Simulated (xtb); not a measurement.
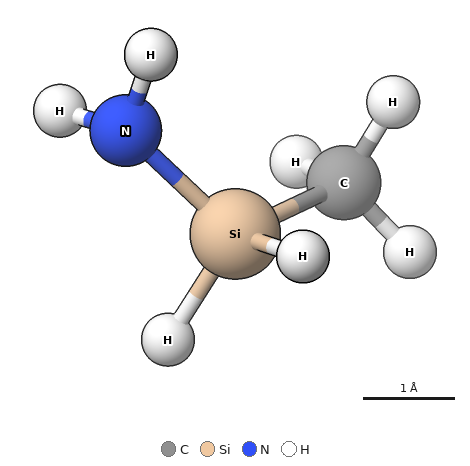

Figure 1. The input geometry (ball-and-stick view, seen at a tilt). Bond lengths as drawn: C–H 1.09 Å, C–Si 1.91 Å, H–N 1.01 Å, H–Si 1.46 Å and N–Si 1.73 Å.

# CH7NSi: frequency calculation (part 1 of 2)

- system: CH7NSi, SMILES C[SiH2]N
- method: GFN2-xTB (xtb 6.7.1 later snapshot)

The geometry was optimised with GFN2-xTB.

Input (geom.xyz)
```
10

C     -1.16615     0.52934    -0.55001
Si     0.20719    -0.70738    -0.08548
N      1.49130    -0.06624     0.87447
H     -1.93747     0.05804    -1.15201
H     -0.77393     1.36597    -1.12354
H     -1.65037     0.93987     0.33300
H      0.85728    -1.18976    -1.30576
H     -0.36480    -1.78388     0.72591
H      2.12074     0.60207     0.45993
H      1.29942     0.20087     1.82658
```

Command:
```bash
xtb geom.xyz --raman --hess --ptb > geom.out 2> xtb.err
```

What the program printed
```
* xtb version 6.7.1
   ID    Z sym.   atoms
    1    6 C      1
    2   14 Si     2
    3    7 N      3
    4    1 H      4-10

           -------------------------------------------------
          |                Calculation Setup                |
           -------------------------------------------------

          program call               : xtb geom.xyz --raman --hess --ptb
          coordinate file            : geom.xyz
          omp threads                :                     1

           -------------------------------------------------
          |                 G F N 2 - x T B                 |
           -------------------------------------------------

      * Hamiltonian:
        H0-scaling (s, p, d)           1.850000    2.230000    2.230000
        zeta-weighting                 0.500000
      * Dispersion:
        s8                             2.700000
        a1                             0.520000
        a2                             5.000000
        s9                             5.000000
      * Repulsion:
        kExp                           1.500000    1.000000
        rExp                           1.000000
      * Coulomb:
        alpha                          2.000000
        third order                    shell-resolved
        anisotropic                    true
        a3                             3.000000
        a5                             4.000000
        cn-shift                       1.200000
        cn-exp                         4.000000
        max-rad                        5.000000

          ...................................................
          :                      SETUP                      :
          :.................................................:
          :  # basis functions                  25          :
          :  # atomic orbitals                  24          :
          :  # shells                           14          :
          :  # electrons                        20          :
          :  max. iterations                   250          :
          :  Hamiltonian                  GFN2-xTB          :
          :  restarted?                      false          :
          :  GBSA solvation                  false          :
          :  PC potential                    false          :
          :  electronic temp.          300.0000000     K    :
          :  accuracy                    1.0000000          :
          :  -> integral cutoff          0.2500000E+02      :
          :  -> integral neglect         0.1000000E-07      :
          :  -> SCF convergence          0.1000000E-05 Eh   :
          :  -> wf. convergence          0.1000000E-03 e    :
          :  Broyden damping             0.4000000          :
          :  net charge                          0          :
          :  unpaired electrons                  0          :
          ...................................................

 iter      E             dE          RMSdq      gap      omega  full diag
   1    -10.4521704 -0.104522E+02  0.430E+00    5.73       0.0  T
   2    -10.4987683 -0.465978E-01  0.191E+00    5.64       1.0  T
   3    -10.5005415 -0.177327E-02  0.154E+00    6.14       1.0  T
   4    -10.5018361 -0.129453E-02  0.982E-01    6.00       1.0  T
   5    -10.5017288  0.107219E-03  0.447E-01    6.00       1.0  T
   6    -10.5019630 -0.234174E-03  0.776E-02    5.91       1.0  T
   7    -10.5019583  0.466902E-05  0.461E-02    5.92       1.0  T
   8    -10.5019641 -0.580378E-05  0.112E-02    5.91       2.8  T
   9    -10.5019642 -0.812097E-07  0.738E-03    5.91       4.3  T
  10    -10.5019644 -0.176956E-06  0.953E-04    5.91      33.2  T
  11    -10.5019644 -0.386555E-09  0.597E-04    5.91      53.0  T

   *** convergence criteria satisfied after 11 iterations ***

         #    Occupation            Energy/Eh            Energy/eV
      -------------------------------------------------------------
         1        2.0000           -0.7131560             -19.4060
       ...           ...                  ...                  ...
         4        2.0000           -0.5065145             -13.7830
         5        2.0000           -0.4595832             -12.5059
         6        2.0000           -0.4587639             -12.4836
         7        2.0000           -0.4436651             -12.0727
         8        2.0000           -0.4107051             -11.1759
         9        2.0000           -0.4066638             -11.0659
        10        2.0000           -0.3729726             -10.1491 (HOMO)
        11                         -0.1557300              -4.2376 (LUMO)
        12                         -0.1327698              -3.6129
        13                         -0.1305844              -3.5534
        14                         -0.0263399              -0.7167
        15                         -0.0113091              -0.3077
       ...                                ...                  ...
        24                          0.7189925              19.5648
      -------------------------------------------------------------
                  HL-Gap            0.2172427 Eh            5.9115 eV
             Fermi-level           -0.2643513 Eh           -7.1934 eV

 SCC (total)                   0 d,  0 h,  0 min,  0.004 sec
 SCC setup                      ...        0 min,  0.000 sec (  1.760%)
 Dispersion                     ...        0 min,  0.000 sec (  0.903%)
 classical contributions        ...        0 min,  0.000 sec (  0.240%)
 integral evaluation            ...        0 min,  0.000 sec ( 12.412%)
 iterations                     ...        0 min,  0.002 sec ( 55.360%)
 molecular gradient             ...        0 min,  0.001 sec ( 26.179%)
 printout                       ...        0 min,  0.000 sec (  2.785%)

         :::::::::::::::::::::::::::::::::::::::::::::::::::::
         ::                     SUMMARY                     ::
         :::::::::::::::::::::::::::::::::::::::::::::::::::::
         :: total energy             -10.365984156206 Eh    ::
         :: gradient norm              0.000057800011 Eh/a0 ::
         :: HOMO-LUMO gap              5.911473915033 eV    ::
         ::.................................................::
         :: SCC energy               -10.501961153455 Eh    ::
         :: -> isotropic ES            0.026496453416 Eh    ::
         :: -> anisotropic ES          0.005988793786 Eh    ::
         :: -> anisotropic XC          0.006034587639 Eh    ::
         :: -> dispersion             -0.004445414773 Eh    ::
         :: repulsion energy           0.135976997248 Eh    ::
         :: add. restraining           0.000000000000 Eh    ::
         :: total charge              -0.000000000000 e     ::
         :::::::::::::::::::::::::::::::::::::::::::::::::::::

           -------------------------------------------------
          |                Numerical Hessian                |
           -------------------------------------------------
step length          :   0.00500
SCC accuracy         :   0.30000
Hessian scale factor :   1.00000
frozen atoms in %    :   0.00000    0
RMS gradient         :   0.00006
estimated CPU  time      0.00 min
Hessian matrix computed using GFN2-xTB.

           -------------------------------------------------
          |                      P T B                      |
           -------------------------------------------------

                              @@@ @

Calculating vibrational intensities using PTB ...
estimated CPU  time      0.02 min
... done.

writing file <hessian>, containing the non-mass-weighted Hessian matrix in atomic units (Eₕ/Bohr²).

 projected vibrational frequencies (cm⁻¹)
eigval :       -0.00    -0.00     0.00     0.00     0.00     0.00
eigval :      123.59   155.19   205.63   461.40   513.82   613.04
eigval :      693.08   728.55   760.52   803.13   816.32   846.13
eigval :      908.96  1380.35  1496.88  1500.03  1531.69  2240.96
eigval :     2244.97  3022.96  3026.15  3043.45  3473.99  3505.83
           -------------------------------------------------
          |                Property Printout                |
           -------------------------------------------------

    * Orbital Energies and Occupations

         #    Occupation            Energy/Eh            Energy/eV
      -------------------------------------------------------------
         1        2.0000           -0.7131527             -19.4059
         2        2.0000           -0.5768666             -15.6973
         3        2.0000           -0.5519150             -15.0184
         4        2.0000           -0.5065144             -13.7830
         5        2.0000           -0.4595849             -12.5059
         6        2.0000           -0.4587663             -12.4837
         7        2.0000           -0.4436647             -12.0727
         8        2.0000           -0.4107036             -11.1758
         9        2.0000           -0.4066635             -11.0659
        10        2.0000           -0.3729732             -10.1491 (HOMO)
        11                         -0.1557259              -4.2375 (LUMO)
        12                         -0.1327671              -3.6128
        13                         -0.1305807              -3.5533
        14                         -0.0263362              -0.7166
        15                         -0.0113061              -0.3077
        16                          0.0866301               2.3573
        17                          0.2011403               5.4733
        18                          0.2202640               5.9937
        19                          0.2388155               6.4985
        20                          0.2460402               6.6951
        21                          0.3411139               9.2822
       ...                                ...                  ...
        24                          0.7189951              19.5649
      -------------------------------------------------------------
                  HL-Gap            0.2172473 Eh            5.9116 eV
             Fermi-level           -0.2643496 Eh           -7.1933 eV

     #   Z          covCN         q      C6AA      α(0)
     1   6          3.648    -0.201    24.849     7.162
     2  14          3.531     0.469   100.329    19.323
     3   7          2.541    -0.419    30.929     8.259
     4   1          0.925     0.016     2.788     2.611
     5   1          0.925     0.019     2.755     2.596
     6   1          0.925     0.019     2.755     2.595
     7   1          0.918    -0.099     5.521     3.675
     8   1          0.918    -0.099     5.522     3.675
     9   1          0.861     0.147     1.418     1.865
    10   1          0.861     0.148     1.418     1.865

 Mol. C6AA /au·bohr⁶  :       1048.605510
 Mol. C8AA /au·bohr⁸  :      31674.490098
 Mol. α(0) /au        :         53.626841

Wiberg/Mayer (AO) data.
largest (>0.10) Wiberg bond orders for each atom

 ---------------------------------------------------------------------------
     #   Z sym  total        # sym  WBO       # sym  WBO       # sym  WBO
 ---------------------------------------------------------------------------
     1   6      3.973 --     4      0.994     5      0.991     6      0.991
                             2      0.891
     2  14      3.823 --     3      1.127     1      0.891     8      0.887
                             7      0.887
     3   7      3.171 --     2      1.127     9      0.969    10      0.969
     4   1      1.000 --     1      0.994
     5   1      1.000 --     1      0.991
     6   1      1.000 --     1      0.991
     7   1      0.990 --     2      0.887
     8   1      0.990 --     2      0.887
     9   1      0.978 --     3      0.969
    10   1      0.978 --     3      0.969
```

Run time: the xtb run behind this (10 atoms in its input) took 1.5 s of wall time on one thread of Arm Neoverse V1. The host was shared with other jobs, which can slow a run.
